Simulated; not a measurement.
**CH3InO···H2O: density, localisation and related maps**

Input

```
crystal:
  periodic: [false, false, false]
  atoms:
    - {symbol: In, position_ang: [-0.624957, -0.503208, -0.343070]}
    - {symbol: O, position_ang: [1.402084, -1.246880, 0.937990]}
    - {symbol: O, position_ang: [-0.747675, -2.329068, -0.041265]}
    - {symbol: H, position_ang: [0.768515, -2.007232, 0.760049]}
    - {symbol: C, position_ang: [-0.595554, 1.556252, -0.749503]}
    - {symbol: H, position_ang: [1.553342, -1.207659, 1.885779]}
    - {symbol: H, position_ang: [-1.278421, 1.788454, -1.565949]}
    - {symbol: H, position_ang: [0.418857, 1.842821, -1.026280]}
    - {symbol: H, position_ang: [-0.896091, 2.106521, 0.142149]}
basis:
  gaussian: {orbitals: def2-TZVPP}
hamiltonian: {xc: pbe0, dispersion: d4}
output: {orbitals: {seedname: orbitals}}
```

Command:

```sh
dft run in.yaml --threads 4 --pin off --events-out ev --progress --plain --max-ram 9574MiB
```

The product side of a reaction path; geometry: PBE0-D4/def2-TZVP; core potentials replace the inner electrons of In.

Method: RKS PBE0-D4/def2-TZVPP.

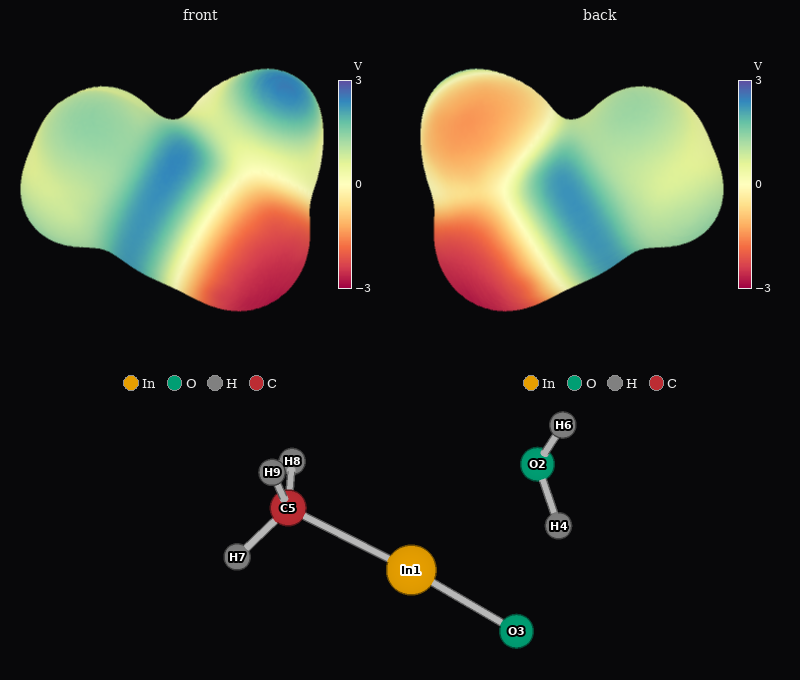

Figure 1. The molecular electrostatic potential painted on the density surface at 0.002 e/bohr³, seen from the front and from behind; the colour scale runs from red (negative) to blue (positive). The bare structure is drawn below in the same view.

Question: Describe the electrostatic potential map.

Answer: The most negative region (about −2.7 V, or −62 kcal/mol for a unit charge) lies over O3, the most positive (about +2.4 V, or +55 kcal/mol for a unit charge) over In1 and H6. O3 is a likely acceptor of a hydrogen bond.

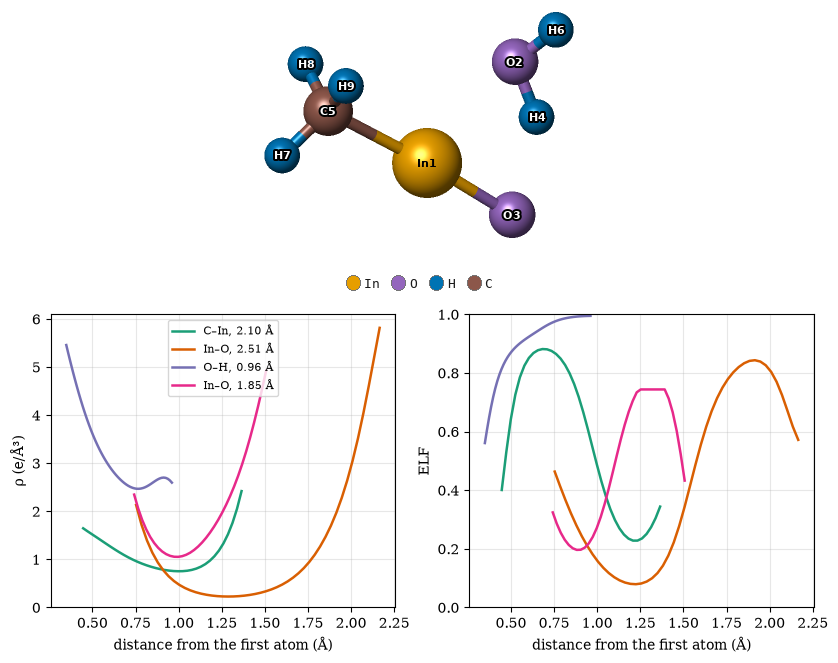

Figure 2. Electron density and ELF along straight lines between neighbouring atoms. The curves leave out the atomic cores. The structure is drawn too.

Question: Compare the contacts.

Answer: C–In (2.10 Å): ρ at the midpoint is about 0.76 e/Å³; the ELF peaks at about 0.90 in the valence shell of C, 0.7 Å from its nucleus, and drops to about 0.25 between the two atoms.
In1···O2 (2.51 Å): the density falls to about 0.23 e/Å³ on the way; the ELF dips to about 0.10 between them.
O–H (0.96 Å): ρ is about 3.8 e/Å³ halfway; the ELF climbs to about 1 towards the hydrogen, as it does in any bond to H (an ordinary covalent bond to hydrogen).
In–O (1.85 Å): ρ at the midpoint is about 1.1 e/Å³; the ELF peaks at about 0.75 in the valence shell of O, 0.6 Å from its nucleus, and drops to about 0.20 between the two atoms.

Time and hardware: the PBE0-D4/def2-TZVPP run behind this (9 atoms in its input) took 1.6 s (wall time) on 4 threads of Intel Xeon Platinum 8488C. The host was shared, so the time is rough. The program was a development build.
